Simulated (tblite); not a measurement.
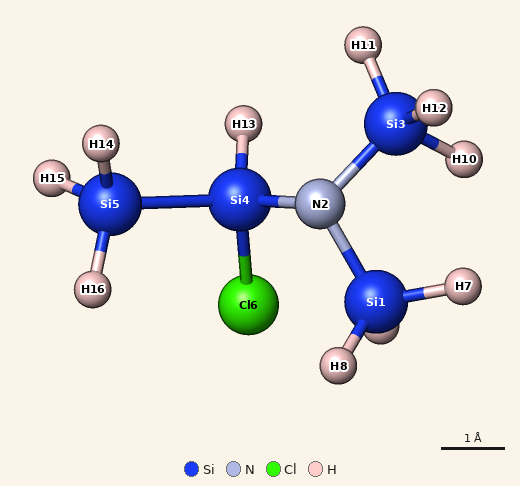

This is the input geometry for a relaxation of Si4NH10Cl. Style: ball-and-stick. Shown face on.

Method: GFN2-xTB geometry optimisation, gas phase in tblite.

```xyz
16

Si   -1.5109   -1.2707   -0.5551
N    -0.4320    0.1694   -0.5594
Si   -1.4954    1.5755   -0.4138
Si    0.7272    0.0616    0.7894
Si    2.8363   -0.2427    0.1031
Cl    0.2792   -1.6074    1.9907
H    -2.8038   -0.8533   -1.1512
H    -0.9603   -2.3384   -1.3643
H    -1.7511   -1.6680    0.8323
H    -2.7101    1.1285    0.3176
H    -0.8767    2.7458    0.1746
H    -1.9415    1.9261   -1.7659
H     0.7356    1.2467    1.6559
H     3.1966    0.7185   -0.9725
H     3.7071    0.0330    1.2644
H     2.9921   -1.6157   -0.3571
```

Q: Predict the outcome.

A: H7 moves most after the best rigid fit: 0.96 Å. By element the largest moves are H 0.96 Å, N 0.70 Å, Si 0.36 Å, Cl 0.34 Å. Near-neighbour distances that change, for instance: Si1–Cl6 3.130 → 3.404 Å, Si4–Cl6 2.105 → 2.027 Å, Si4–Si5 2.239 → 2.310 Å, Si1–N2 1.799 → 1.748 Å. Among the angles between lasting bonds that change: Si1–N2–Si3 106.0° → 118.9°, Si5–Si4–H13 106.6° → 117.4°, Si1–N2–Si4 109.9° → 119.9°. The energy falls by 98.1 kJ/mol in 91 geometry steps. The run took 1.6 s on 1 thread of Arm Neoverse N1, on a shared host.

Final geometry:

```xyz
16

Si   -1.4607   -1.3618   -0.5430
N    -0.7246    0.1010    0.0689
Si   -1.4427    1.6378   -0.3316
Si    0.6560    0.0004    1.1340
Si    2.6016   -0.1792   -0.0978
Cl    0.3584   -1.6134    2.3232
H    -2.1184   -1.0165   -1.7991
H    -0.3860   -2.3288   -0.7689
H    -2.4309   -1.8689    0.4275
H    -2.7279    1.7803    0.3551
H    -0.4979    2.6653    0.1033
H    -1.6167    1.6878   -1.7818
H     0.5436    1.1329    2.0588
H     2.6561    0.8109   -1.1793
H     3.7826    0.0537    0.7420
H     2.7998   -1.4926   -0.7226
```

After the run, drawn alike:

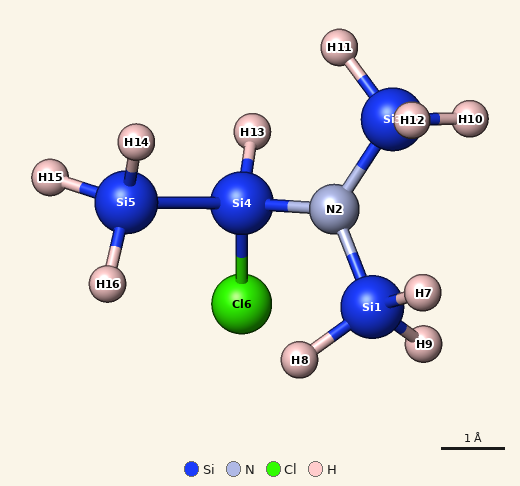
